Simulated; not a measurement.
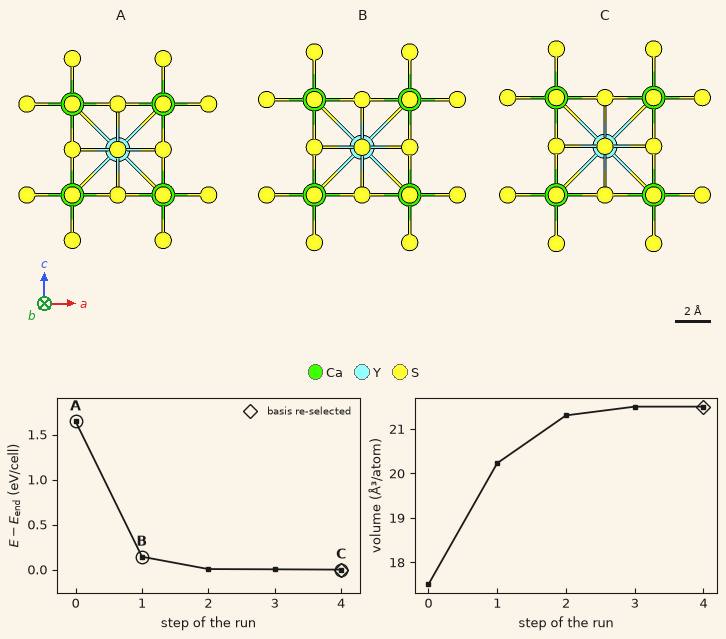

Frames of a relaxation of crystalline CaYS6 (a generated structure, set up in Pm-3m) (coarse preliminary run), marked on the history of the run. The picture is a ball-and-stick view of the cell of the calculation, seen along the b axis.

The calculation used DFT PBE, scalar-relativistic, plane waves, PAW. Settings: plane-wave cutoff 420 eV; k-point mesh 4 × 4 × 4; occupations gaussian; smearing width 0.1 eV; no spin polarisation; cell and atoms relaxed; force threshold 0.04 eV/Å; at most 70 steps.

Describe the path.

Answer. Over 3 accepted moves (4 points after the start) the energy falls by 1.646 eV per cell of the calculation. All forces vanish by symmetry, so only the cell relaxes. The pressure goes from 18.97 to 0.01 GPa. At 1 point the geometry stayed and the basis and grid were re-selected for the new cell (energy shift of 3.4 meV per cell of the calculation at most each time). No atom moves by more than 0.005 Å relative to the cell. The drawn cell changes as follows: a = b = c 5.193 → 5.562 Å (+7.1 %); the volume changes by +22.8 %. Among the contacts that change: S–Y 3.672 → 3.933 Å, Ca–S 2.597 → 2.781 Å, S–Y 2.597 → 2.781 Å. The space group stays Pm-3m (No. 221). The run took 20 s on 1 thread of Arm Neoverse V1 (shared host), peak memory 0.41 GiB. Energy changes below include the shifts from bases selected anew. From step 0 to 1: volume +15.6 %, energy −1.503 eV per cell of the calculation. From step 1 to 4: volume +6.3 %, energy −0.143 eV per cell of the calculation.
